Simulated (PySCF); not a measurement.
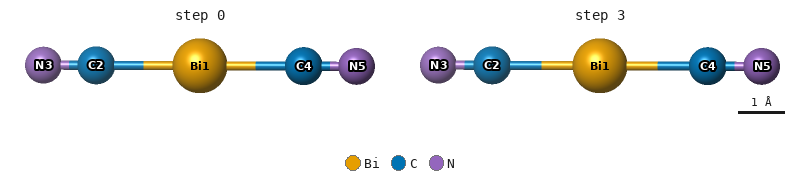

The structure of C₂BiN₂ (charge +1) before (left) and after (right) a relaxation, at one scale.

A ball-and-stick model, seen face on.

Theory: RKS TPSS, Bi def2-SVP with ECP60, C def2-SVP, N def2-SVP; non-relativistic Hamiltonian with scalar-relativistic core potentials; density fitting (PySCF 2.14.0).

Input
```
mol = gto.M(atom='''
Bi     0.00000     0.00000     0.00000
C      0.00000     0.00000     2.29900
N      0.00000     0.00000     3.46900
C      0.00000     0.00000    -2.29900
N      0.00000     0.00000    -3.46900''',
    basis={'Bi': 'def2-SVP', 'C': 'def2-SVP', 'N': 'def2-SVP'},
    ecp={'Bi': 'def2-SVP'},
    charge=1, spin=0)
mf = dft.RKS(mol, xc='TPSS')
mf.grids.atom_grid = (50, 194)  # f atoms: at least (60, 302), unpruned
mf = mf.density_fit()  # Bi def2-universal-JKFIT, C def2-universal-JKFIT, N def2-universal-JKFIT
mf.conv_tol = 1e-08; mf.max_cycle = 55
mf.kernel(dm0)
# quasi-Newton relaxation in Cartesian coordinates to a largest gradient under 0.00045 Eh/bohr, steps kept in the point group
```

Command:
```bash
OMP_NUM_THREADS=2 python run.py
```

Question: Describe what moved and what it gained.

Answer: The largest moves after the best rigid fit, 0.11 Å, are those of N3 and N5. Largest moves by element: N 0.11 Å, C 0.09 Å. Bi stays in place. Near-neighbour distances that change, for instance: Bi1–C2 2.299 → 2.388 Å, C2–N3 1.170 → 1.193 Å. Over 3 geometry steps the energy falls by 0.161 eV. The largest force component goes from 2.5 to 0.0028 eV/Å. Cost: 7.5 s on 2 threads of AMD EPYC 9R45 96-Core Processor (Zen 5) (shared host), peak memory 0.5 GiB.
